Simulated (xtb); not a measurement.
## Run report: CH₇ClSi₂, frequency calculation (part 2 of 2)

The same run, continued: CH₇ClSi₂, SMILES C[SiH]([SiH3])Cl; GFN2-xTB (xtb 6.7.1 later snapshot). The geometry was optimised with GFN2-xTB.

Geometry of the input (Å):
```
C  -0.8608  1.5013  -0.1935
Si -0.2728  -0.2244  -0.7434
Si 1.1741  -1.1878  0.7902
Cl -1.9482  -1.3709  -0.9734
H  -1.3572  1.4605  0.7730
H  -1.5649  1.9306  -0.9020
H  -0.0243  2.1880  -0.1034
H  0.2708  -0.0906  -2.1027
H  0.5929  -1.3055  2.1311
H  2.3831  -0.3701  0.9250
H  1.6074  -2.5311  0.3991
```

### What the program printed, continued
```
 ---------------------------------------------------------------------------
     #   Z sym  total        # sym  WBO       # sym  WBO       # sym  WBO
 ---------------------------------------------------------------------------
     1   6      3.981 --     7      0.993     5      0.985     6      0.983
                             2      0.918
     2  14      3.785 --     4      1.039     1      0.918     8      0.885
                             3      0.822
     3  14      3.629 --    10      0.903    11      0.903     9      0.900
                             2      0.822
     4  17      1.132 --     2      1.039
     5   1      0.999 --     1      0.985
     6   1      0.998 --     1      0.983
     7   1      0.999 --     1      0.993
     8   1      0.994 --     2      0.885
     9   1      0.991 --     3      0.900
    10   1      0.987 --     3      0.903
Molecule has no symmetry elements
It seems to be the C1 point group
    11   1      0.989 --     3      0.903
 ---------------------------------------------------------------------------

Topologies differ in total number of bonds
Writing topology from bond orders to xtbtopo.mol

molecular dipole:
                 x           y           z       tot (Debye)
 q only:        0.880       0.372       0.225
   full:        0.492       0.508       0.109       1.819
molecular quadrupole (traceless):
                xx          xy          yy          xz          yz          zz
 q only:       -2.616      -3.467       0.481      -2.968      -1.465       2.135
  q+dip:       -2.940      -3.011       0.644      -3.336      -0.888       2.296
   full:       -2.426      -2.728       0.998      -3.009      -0.540       1.428

           -------------------------------------------------
          |               Frequency Printout                |
           -------------------------------------------------
 projected vibrational frequencies (cm⁻¹)
eigval :       -0.00    -0.00    -0.00    -0.00     0.00     0.00
eigval :       28.26   106.73   121.18   145.54   177.71   393.35
eigval :      440.27   454.85   500.29   610.99   637.53   737.32
eigval :      777.40   801.81   809.60   820.07   834.38  1373.72
eigval :     1482.46  1483.44  2170.52  2234.94  2237.33  2248.03
eigval :     3025.82  3029.20  3042.68
 reduced masses (amu)
    1:      4.55    2:      5.06    3:     10.34    4:      8.83    5:      8.73    6:      6.06
    7:      1.04    8:      4.96    9:      1.05   10:      3.43   11:      4.09   12:      5.13
   13:      1.15   14:      1.26   15:      8.97   16:      1.08   17:      1.06   18:      4.88
   19:      1.10   20:      1.05   21:      1.06   22:      1.24   23:      1.25   24:      1.21
   25:      1.06   26:      1.06   27:      1.04   28:      1.05   29:      1.04   30:      1.04
   31:      1.09   32:      1.06   33:      1.06
 IR intensities (km·mol⁻¹)
    1:      0.05    2:      0.22    3:      0.11    4:      0.39    5:      0.23    6:      0.29
    7:      0.07    8:      2.66    9:      0.09   10:      5.08   11:      7.91   12:     40.41
   13:     30.88   14:     11.18   15:     26.12   16:    256.78   17:    161.34   18:     54.07
   19:    629.29   20:    132.34   21:    100.53   22:    134.43   23:     28.26   24:     13.05
   25:      0.81   26:      0.74   27:    188.93   28:    372.47   29:    292.14   30:    232.40
   31:     23.02   32:     20.93   33:     16.81
 Raman intensities (Ä⁴*amu⁻¹)
    1:      0.00    2:      0.00    3:      0.00    4:      0.00    5:      0.00    6:      0.00
    7:      0.00    8:      0.00    9:      0.00   10:      0.00   11:      0.00   12:      0.00
   13:      0.00   14:      0.00   15:      0.00   16:      0.00   17:      0.00   18:      0.00
   19:      0.00   20:      0.00   21:      0.00   22:      0.00   23:      0.00   24:      0.00
   25:      0.00   26:      0.00   27:      0.00   28:      0.00   29:      0.00   30:      0.00
   31:      0.00   32:      0.00   33:      0.00
 output can be read by thermo (or use thermo option).
 writing <g98.out> molden fake output.
 recommended (thermochemical) frequency scaling factor: 1.0
           -------------------------------------------------
          |             Thermodynamic Functions             |
           -------------------------------------------------

c1  symmetry found (for desy threshold:  0.10E+00) used in thermo

          ...................................................
          :                      SETUP                      :
          :.................................................:
          :  # frequencies                          27      :
          :  # imaginary freq.                       0      :
          :  linear?                             false      :
          :  only rotor calc.                    false      :
          :  symmetry                               c1      :
          :  rotational number                       1      :
          :  scaling factor                  1.0000000      :
          :  rotor cutoff                   50.0000000 cm⁻¹ :
          :  imag. cutoff                  -20.0000000 cm⁻¹ :
          :.................................................:

    mode    ω/cm⁻¹     T·S(HO)/kcal·mol⁻¹    T·S(FR)/kcal·mol⁻¹   T·S(vib)
   ------------------------------------------------------------------------
       1     28.26    -1.77340 (  9.26%)    -1.22483 ( 90.74%)    -1.27563
       2    106.73    -0.99208 ( 95.41%)    -0.83170 (  4.59%)    -0.98471
       3    121.18    -0.91875 ( 97.18%)    -0.79413 (  2.82%)    -0.91524
       4    145.54    -0.81385 ( 98.63%)    -0.73988 (  1.37%)    -0.81284
       5    177.71    -0.70133 ( 99.38%)    -0.68075 (  0.62%)    -0.70121
   ------------------------------------------------------------------------

   temp. (K)  partition function   enthalpy   heat capacity  entropy
                                   cal/mol     cal/K/mol   cal/K/mol   J/K/mol
 298.15  VIB   316.                 3395.184     20.318     21.119
         ROT  0.245E+06              888.727      2.981     27.642
         INT  0.776E+08             4283.911     23.299     48.761
         TR   0.356E+26             1481.212      4.968     40.021
         TOT                        5765.1238    28.2671    88.7813   371.4608

       T/K    H(0)-H(T)+PV         H(T)/Eh          T*S/Eh         G(T)/Eh
   ------------------------------------------------------------------------
    298.15    0.918731E-02    0.791850E-01    0.421828E-01    0.370022E-01
   ------------------------------------------------------------------------

         :::::::::::::::::::::::::::::::::::::::::::::::::::::
         ::                  THERMODYNAMIC                  ::
         :::::::::::::::::::::::::::::::::::::::::::::::::::::
         :: total free energy         -13.710969163954 Eh   ::
         ::.................................................::
         :: total energy              -13.747971316264 Eh   ::
         :: zero point energy           0.069997684358 Eh   ::
         :: G(RRHO) w/o ZPVE           -0.032995532049 Eh   ::
         :: G(RRHO) contrib.            0.037002152309 Eh   ::
         :::::::::::::::::::::::::::::::::::::::::::::::::::::

           -------------------------------------------------
          | TOTAL ENERGY              -13.747971316264 Eh   |
          | TOTAL ENTHALPY            -13.668786322298 Eh   |
          | TOTAL FREE ENERGY         -13.710969163954 Eh   |
          | GRADIENT NORM               0.000078223194 Eh/α |
          | HOMO-LUMO GAP               4.414619092279 eV   |
           -------------------------------------------------

------------------------------------------------------------------------
------------------------------------------------------------------------
 total:
 *  cpu-time:     0 d,  0 h,  0 min,  0.376 sec
 * ratio c/w:     1.000 speedup
 SCF:
 *  cpu-time:     0 d,  0 h,  0 min,  0.009 sec
 * ratio c/w:     1.000 speedup
 analytical hessian:
 *  cpu-time:     0 d,  0 h,  0 min,  0.358 sec
 * ratio c/w:     1.000 speedup
```

### File vibspectrum
```
$vibrational spectrum
#  mode     symmetry     wave number   IR intensity    selection rules
#                         cm**(-1)      (km*mol⁻¹)        IR
     1                      -0.00         0.00000          -
     2                      -0.00         0.00000          -
     3                      -0.00         0.00000          -
     4                      -0.00         0.00000          -
     5                       0.00         0.00000          -
     6                       0.00         0.00000          -
     7        a             28.26         0.07240         YES
     8        a            106.73         2.65647         YES
     9        a            121.18         0.09067         YES
    10        a            145.54         5.08290         YES
    11        a            177.71         7.91161         YES
    12        a            393.35        40.41390         YES
    13        a            440.27        30.88314         YES
    14        a            454.85        11.17640         YES
    15        a            500.29        26.12242         YES
    16        a            610.99       256.78118         YES
    17        a            637.53       161.33709         YES
    18        a            737.32        54.07217         YES
    19        a            777.40       629.28963         YES
    20        a            801.81       132.33943         YES
    21        a            809.60       100.53269         YES
    22        a            820.07       134.42900         YES
    23        a            834.38        28.25886         YES
    24        a           1373.72        13.05111         YES
    25        a           1482.46         0.80970         YES
    26        a           1483.44         0.73913         YES
    27        a           2170.52       188.93387         YES
    28        a           2234.94       372.46914         YES
    29        a           2237.33       292.14005         YES
    30        a           2248.03       232.40025         YES
    31        a           3025.82        23.01648         YES
    32        a           3029.20        20.92640         YES
    33        a           3042.68        16.80994         YES
$end
```

### Standard error
```
normal termination of xtb
```

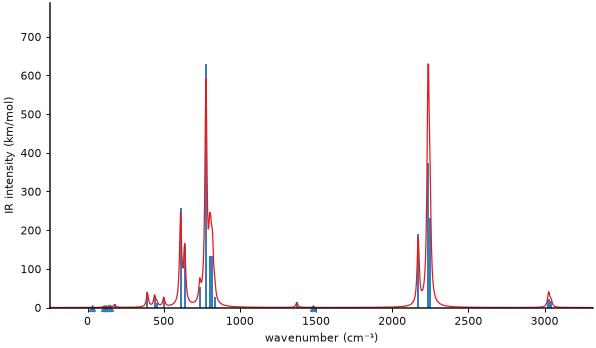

Figure 1. Harmonic infrared spectrum, unscaled: sticks (degenerate modes added up, dark ones marked on the axis) with a Lorentzian envelope of 16 cm⁻¹ full width, scaled to the tallest stick. 27 modes from 28 to 3043 cm⁻¹, none imaginary. The strongest line is at 777 cm⁻¹ (629 km/mol).

### Summary

| quantity | value |
| --- | --- |
| outcome | converged |
| electrons treated | 26 |
| total energy | −13.747971 hartree |
| dispersion energy | −0.007478 hartree |
| basis functions | 41 |
| HOMO | −10.25 eV |
| LUMO | −5.83 eV |
| zero-point energy | 0.069998 hartree |
| dipole moment | 1.82 D |
| wavenumbers, lowest and highest | 28 and 3043 cm⁻¹ |
| peak memory | 0.074 GiB |

### Notes

Settings noted for this run: method = gfn2-xtb; task = frequencies; x = {"hess_scc_accuracy": 0.3}; geo = {"prev": "A"}.
